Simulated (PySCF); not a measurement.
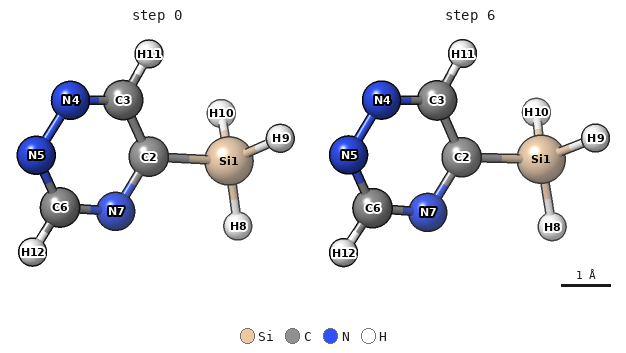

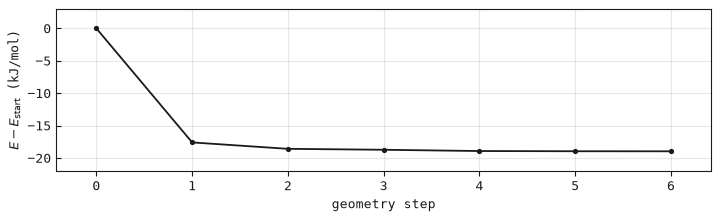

First and last geometry of a relaxation of C$_{3}$H$_{5}$N$_{3}$Si, with the history of the run. The picture is a ball-and-stick view, seen at a tilt.

The start comes from GFN2-xTB. Its atoms were then displaced at random by about 0.01 Å.

The calculation used PySCF, PBE0-D3(BJ)/def2-SVP geometry optimisation, gas phase. 

> What do the curves and the structures tell?

It converged. Over 6 geometry steps the energy falls by 19.0 kJ/mol. The largest move after the best rigid fit is that of H10, 0.062 Å. By element the largest moves are H 0.062 Å, N 0.046 Å, Si 0.044 Å, C 0.020 Å. Near-neighbour distances that change, for instance: C3–N4 1.264 → 1.326 Å, Si1–H8 1.424 → 1.487 Å, Si1–H10 1.462 → 1.494 Å, N5–C6 1.306 → 1.329 Å. Bond angles that change, for instance: C2–Si1–H9 105.2° → 108.8°, H8–Si1–H9 114.1° → 110.9°, Si1–C2–C3 125.5° → 123.2°.

| step | E − E(0), kJ/mol |
| --- | --- |
| 0 | 0.00 |
| 1 | -17.59 |
| 2 | -18.58 |
| 3 | -18.73 |
| 4 | -18.92 |
| 5 | -18.95 |
| 6 | -18.96 |

Cost: the PBE0-D3(BJ)/def2-SVP geometry optimisation behind this (12 atoms in its input) took 42 s (wall time) on one thread of Arm Neoverse V2, with a peak memory of 0.54 GiB. The host was shared, so the time is rough.
